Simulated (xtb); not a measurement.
# Run report: C2H10NSi2 (charge −1), energy and gradient calculation

The run: energy and gradient calculation of C2H10NSi2, charge −1. Method and program: GFN0-xTB (xtb 6.7.1).

A bond length was changed on purpose from its optimised value.

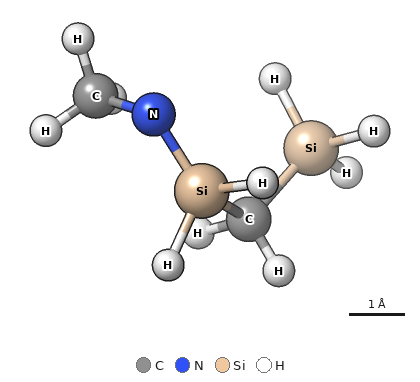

Figure 1. The structure as given in the input (ball-and-stick view, seen at a tilt). Bond lengths as drawn: C–H 1.09 to 1.26 Å, C–N 1.42 Å, C–Si 1.86 to 1.95 Å, H–Si 1.47 to 1.52 Å and N–Si 1.64 Å.

Input file (struc.xyz)
```
15
start
C     -1.283845    -1.633403     1.074692
N      0.099075    -1.355613     1.265012
Si     1.158755    -0.907213     0.092542
C      0.699715     0.622567    -1.031498
Si     0.347345     2.187697    -0.085988
H     -1.757585    -1.797613     2.057462
H     -1.480495    -2.545883     0.475502
H     -1.852715    -0.817863     0.582322
H      1.582575    -1.850043    -1.019828
H      2.433255    -0.540973     0.756842
H     -0.315540     0.303740    -1.703570
H      1.500225     0.801287    -1.755028
H      0.017625     3.333837    -0.986458
H      1.505765     2.672917     0.682242
H     -0.800615     2.108637     0.822742
```

Launched with:
```bash
xtb --gfn 0 --json -c -1 --grad -- struc.xyz > struc.out
```

Output
```
* xtb version 6.7.1
   ID    Z sym.   atoms
    1    6 C      1, 4
    2    7 N      2
    3   14 Si     3, 5
    4    1 H      6-15

           -------------------------------------------------
          |                Calculation Setup                |
           -------------------------------------------------

          program call               : xtb --gfn 0 --json -c -1 --grad -- struc.xyz
          coordinate file            : struc.xyz
          omp threads                :                     1

           -------------------------------------------------
          |                 G F N 0 - x T B                 |
           -------------------------------------------------

      * Hamiltonian:
        H0-scaling (s, p, d)           2.000000    2.486800    2.270000
        zeta-weighting                 1.000000
      * Dispersion:
        s8                             2.850000
        a1                             0.800000
        a2                             4.600000
        s9                             0.000000
      * Repulsion:
        kExp                           1.500000
        rExp                           1.000000
      * Coulomb:
        alpha                          0.000000
        third order                    atomic
        anisotropic                    false
      * Polar bond correction:
        rad-shift                      0.053700
        strength                      -0.012900
        en-exp                         3.484700
        en-scale                       0.509700

          ...................................................
          :                      SETUP                      :
          :.................................................:
          :  # basis functions                  52          :
          :  # atomic orbitals                  50          :
          :  # shells                           32          :
          :  # electrons                        32          :
          :  electronic temp.          300.0000000     K    :
          :  accuracy                    1.0000000          :
          :  -> integral cutoff          0.2500000E+02      :
          :  -> integral neglect         0.1000000E-07      :
          ...................................................
  Checking positiv definite overlap ...  done.

         #    Occupation            Energy/Eh            Energy/eV
      -------------------------------------------------------------
         1        2.0000           -0.6792583             -18.4836
       ...           ...                  ...                  ...
        10        2.0000           -0.4741496             -12.9023
        11        2.0000           -0.4722267             -12.8499
        12        2.0000           -0.4716323             -12.8338
        13        2.0000           -0.4599273             -12.5153
        14        2.0000           -0.4396236             -11.9628
        15        2.0000           -0.4347895             -11.8312
        16        2.0000           -0.4254666             -11.5775 (HOMO)
        17                         -0.2370056              -6.4493 (LUMO)
        18                         -0.2248688              -6.1190
        19                         -0.2193714              -5.9694
        20                         -0.2109680              -5.7407
        21                         -0.1998375              -5.4379
       ...                                ...                  ...
        50                          1.2988768              35.3442
      -------------------------------------------------------------
                  HL-Gap            0.1884609 Eh            5.1283 eV
             Fermi-level            0.0000000 Eh            0.0000 eV

 EHT (total)                   0 d,  0 h,  0 min,  0.006 sec
 EHT setup                      ...        0 min,  0.000 sec (  2.230%)
 Coordination number            ...        0 min,  0.000 sec (  1.220%)
 EEQ model density              ...        0 min,  0.000 sec (  1.089%)
 D4 Dispersion                  ...        0 min,  0.000 sec (  4.773%)
 Integral evaluation            ...        0 min,  0.002 sec ( 30.097%)
 Cholesky factorization         ...        0 min,  0.000 sec (  1.389%)
 Zeroth order Hamiltonian       ...        0 min,  0.001 sec (  9.060%)
 Gradient calculation           ...        0 min,  0.003 sec ( 48.123%)

         :::::::::::::::::::::::::::::::::::::::::::::::::::::
         ::                     SUMMARY                     ::
         :::::::::::::::::::::::::::::::::::::::::::::::::::::
         :: total energy             -17.892693408370 Eh    ::
         :: gradient norm              0.094122642134 Eh/a0 ::
         :: HOMO-LUMO gap              5.128283101907 eV    ::
         ::.................................................::
         :: H0 energy                -16.761807091003 Eh    ::
         :: repulsion energy           0.184707436600 Eh    ::
         :: electrostat energy        -1.297342787781 Eh    ::
         :: -> Gsolv                   0.000000000000 Eh    ::
         ::    -> Gsasa                0.000000000000 Eh    ::
         ::    -> Gshift               0.000000000000 Eh    ::
         :: dispersion energy         -0.005356704017 Eh    ::
         :: short-range corr.         -0.012894262169 Eh    ::
         :: add. restraining           0.000000000000 Eh    ::
         :: total charge              -1.000000000000 e     ::
         :::::::::::::::::::::::::::::::::::::::::::::::::::::

           -------------------------------------------------
          |                Property Printout                |
           -------------------------------------------------

    * Orbital Energies and Occupations

         #    Occupation            Energy/Eh            Energy/eV
      -------------------------------------------------------------
         1        2.0000           -0.6792583             -18.4836
       ...           ...                  ...                  ...
         4        2.0000           -0.5920826             -16.1114
         5        2.0000           -0.5718538             -15.5609
         6        2.0000           -0.5402902             -14.7020
         7        2.0000           -0.5389692             -14.6661
         8        2.0000           -0.5204019             -14.1609
         9        2.0000           -0.5116769             -13.9234
        10        2.0000           -0.4741496             -12.9023
        11        2.0000           -0.4722267             -12.8499
        12        2.0000           -0.4716323             -12.8338
        13        2.0000           -0.4599273             -12.5153
        14        2.0000           -0.4396236             -11.9628
        15        2.0000           -0.4347895             -11.8312
        16        2.0000           -0.4254666             -11.5775 (HOMO)
        17                         -0.2370056              -6.4493 (LUMO)
        18                         -0.2248688              -6.1190
        19                         -0.2193714              -5.9694
        20                         -0.2109680              -5.7407
        21                         -0.1998375              -5.4379
        22                         -0.1710392              -4.6542
        23                         -0.1492496              -4.0613
        24                         -0.1440861              -3.9208
        25                         -0.1224188              -3.3312
        26                         -0.1038100              -2.8248
        27                         -0.0998129              -2.7160
       ...                                ...                  ...
        50                          1.2988768              35.3442
      -------------------------------------------------------------
                  HL-Gap            0.1884609 Eh            5.1283 eV
             Fermi-level            0.0000000 Eh            0.0000 eV

     #   Z          covCN         q      C6AA      α(0)
     1   6 C        3.731     0.294    18.202     6.162
     2   7 N        1.730    -0.996    54.967    11.008
     3  14 Si       3.601     0.715   130.997    21.215
     4   6 C        3.500    -0.628    42.887     9.783
     5  14 Si       3.670     0.525   136.665    21.622
     6   1 H        0.923    -0.041     3.881     3.081
     7   1 H        0.922    -0.067     4.540     3.332
     8   1 H        0.922    -0.049     4.063     3.152
     9   1 H        0.898    -0.181     9.476     4.817
    10   1 H        0.912    -0.156     8.017     4.429
    11   1 H        0.832     0.067     2.142     2.295
    12   1 H        0.924     0.084     1.943     2.180
    13   1 H        0.908    -0.208    11.427     5.288
    14   1 H        0.916    -0.192    10.200     4.995
    15   1 H        0.918    -0.168     8.659     4.602

 Mol. C6AA /au·bohr⁶  :       4282.032577
 Mol. C8AA /au·bohr⁸  :     137941.286473
 Mol. α(0) /au        :        107.962355

Wiberg/Mayer (AO) data.
largest (>0.10) Wiberg bond orders for each atom

 ---------------------------------------------------------------------------
     #   Z sym  total        # sym  WBO       # sym  WBO       # sym  WBO
 ---------------------------------------------------------------------------
     1   6 C    3.949 --     2 N    0.997     6 H    0.977     7 H    0.974
                             8 H    0.971
     2   7 N    2.415 --     3 Si   1.339     1 C    0.997
     3  14 Si   4.170 --     2 N    1.339     4 C    0.886    10 H    0.879
                             9 H    0.877
     4   6 C    3.821 --     5 Si   1.021    12 H    0.938    11 H    0.901
                             3 Si   0.886
     5  14 Si   3.863 --     4 C    1.021    15 H    0.891    14 H    0.888
                            13 H    0.884
     6   1 H    1.001 --     1 C    0.977
     7   1 H    0.990 --     1 C    0.974
     8   1 H    0.987 --     1 C    0.971
     9   1 H    0.904 --     3 Si   0.877
    10   1 H    0.909 --     3 Si   0.879
    11   1 H    0.983 --     4 C    0.901
    12   1 H    0.986 --     4 C    0.938
    13   1 H    0.898 --     5 Si   0.884
    14   1 H    0.907 --     5 Si   0.888
    15   1 H    0.907 --     5 Si   0.891
 ---------------------------------------------------------------------------

Topologies differ in total number of bonds
Writing topology from bond orders to xtbtopo.mol

 dipole moment from electron density (au)
     X       Y       Z
  -1.0973   1.5989  -2.3129  total (Debye):    7.672

           -------------------------------------------------
          | TOTAL ENERGY              -17.892693408370 Eh   |
          | GRADIENT NORM               0.094122642134 Eh/α |
          | HOMO-LUMO GAP               5.128283101907 eV   |
           -------------------------------------------------

------------------------------------------------------------------------
------------------------------------------------------------------------
 total:
 *  cpu-time:     0 d,  0 h,  0 min,  0.019 sec
 * ratio c/w:     1.000 speedup
 SCF:
 *  cpu-time:     0 d,  0 h,  0 min,  0.006 sec
 * ratio c/w:     1.000 speedup
```

Standard error
```
normal termination of xtb
```

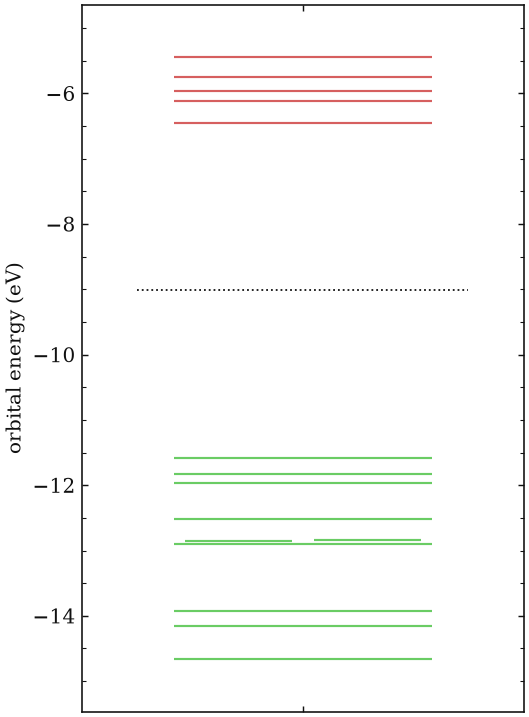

Figure 2. Orbital energies near the frontier; the dotted line parts filled from empty levels, and levels within 0.02 eV of each other stand side by side. Highest filled −11.58 eV, lowest empty −6.45 eV, 5.13 eV apart.

Key numbers

- outcome: converged
- electrons treated: 32
- total energy: −17.892693 hartree
- dispersion energy: −0.005357 hartree
- basis functions: 52
- largest force: 2.722 eV/Å
- HOMO: −11.58 eV
- LUMO: −6.45 eV
- hardware: 1 thread of Intel Xeon (Sapphire Rapids), 192 GiB of memory available, shared host
- peak memory: 0.069 GiB
